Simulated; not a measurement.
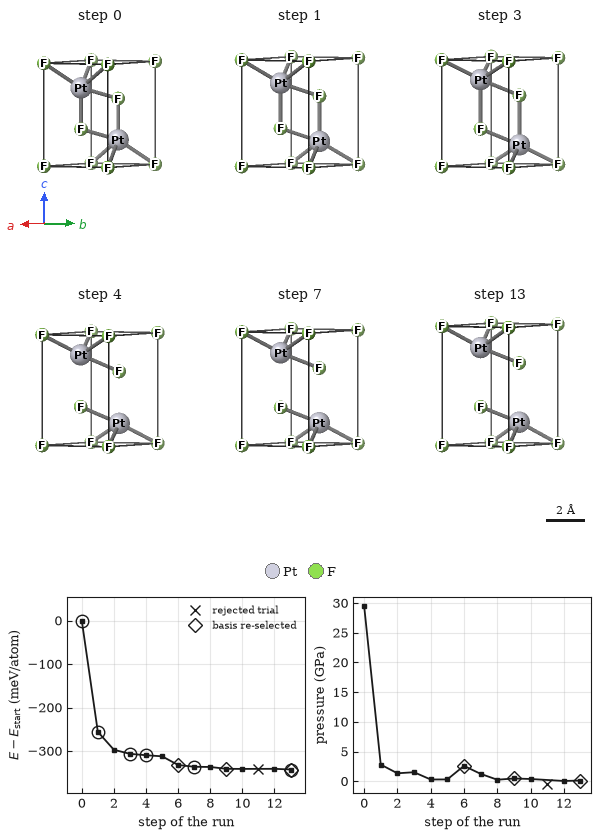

Frames of a relaxation of solid Pt₂F₃ (built on the A-type sesquioxide_164 type) (coarse preliminary run), marked on the history of the run. A ball-and-stick model of the cell of the calculation, seen from a free direction.

Case: A-type sesquioxide type (P-3m1, No. 164).

Level of theory: DFT PBE, scalar-relativistic, plane waves, PAW. (plane-wave cutoff 420 eV; k-point mesh 6 × 6 × 4; occupations gaussian; smearing width 0.1 eV; collinear spin; cell and atoms relaxed; force threshold 0.04 eV/Å; at most 70 steps)

### What happens along the run?

The energy falls by 343 meV per atom in 9 accepted moves (13 points after the start). Largest force component: 3.4 eV/Å at the start, 0.0022 eV/Å at the end. The pressure goes from 29.55 to 0.12 GPa. The line search rejected the trial step at point 11 of the run, counted from 0. At 3 points the geometry stayed and the basis and grid were re-selected for the new cell (energy shift of 19.9 meV per atom at most each time). The largest moves relative to the cell, 0.39 Å, are those of Pt atoms. By element the largest moves are Pt 0.39 Å, F 0.23 Å. The drawn cell changes as follows: a = b 3.562 → 3.701 Å (+3.9 %), c 5.541 → 6.404 Å (+15.6 %); the volume changes by +24.8 %. Among the contacts that change: F–Pt 2.216 → 3.183 Å, F–Pt 2.145 → 2.305 Å, F–Pt 2.464 → 2.440 Å. Near contacts open: F–Pt (2.22 → 3.18 Å). Bond angles that change, for instance: F–Pt–F 112.3° → 106.8°, Pt–F–Pt 112.3° → 106.8°. The space group stays P-3m1 (No. 164). Energy changes below include the shifts from bases selected anew. From step 0 to 1: Pt atoms move most (0.13 Å), volume +13.7 %, energy −256 meV per atom. From step 1 to 3: Pt atoms move most (0.18 Å), volume +0.2 %, energy −50.7 meV per atom. From step 3 to 4: Pt atoms move most (0.02 Å), volume +1.8 %, energy −3.2 meV per atom. From step 4 to 7: F atoms move most (0.09 Å), volume +3.0 %, energy −26.6 meV per atom. From step 7 to 13: F atoms move most (0.07 Å), volume +4.5 %, energy −6.3 meV per atom.

Timing: the PBE cell relaxation behind this (5 atoms in its input) took 1.7 min of wall time on one thread of Arm Neoverse V2, with a peak memory of 0.4 GiB. The command was `dft run input.yaml --threads 1 --pin off --max-ram 2560MiB --backend cpu --events-out ev --progress --plain --runs-dir out`. The host was shared with other jobs. The program was a development build.
